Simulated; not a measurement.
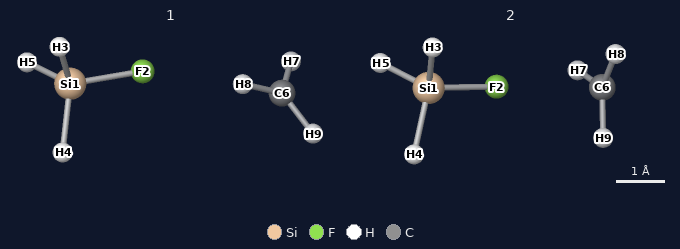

Two geometries of CH6FSi (multiplicity 2), drawn at one scale. One is the start of a relaxation, the other its converged end. A ball-and-stick model, seen at a tilt.

All numbers below come from an electronic-structure code, UHF/def2-SVP. Set-up: collinear spin; force threshold 0.03 eV/Å; at most 50 steps.

**Which geometry has the lower energy?**

Structure 1 is the relaxed one. The run was meant to prepare an end point of a later path (reaction) calculation, from a guessed geometry; whether the relaxed structure still is that end point isn't judged here. After 19 accepted moves (23 points after the start) the energy has fallen by 0.227 eV. The largest force component goes from 0.66 to 0.0031 eV/Å. The line search rejected the trial steps at points 8, 9, 12, 21 of the run, counted from 0. The largest move after the best rigid fit is that of H7, 1.19 Å. Largest moves by element: H 1.19 Å, F 0.73 Å, C 0.59 Å, Si 0.52 Å. Among the contacts that change: Si1–F2 1.603 → 1.614 Å. Cost: 15 s on 2 threads of AMD EPYC 7R43 64-Core Processor (Zen 3), with other jobs on the host, peak memory 0.16 GiB.

Limits of the set-up: the start holds two separate molecules, 2.6 Å apart at their closest, whose relative position is a soft coordinate and is computed without a dispersion correction; Hartree-Fock leaves out electron correlation.
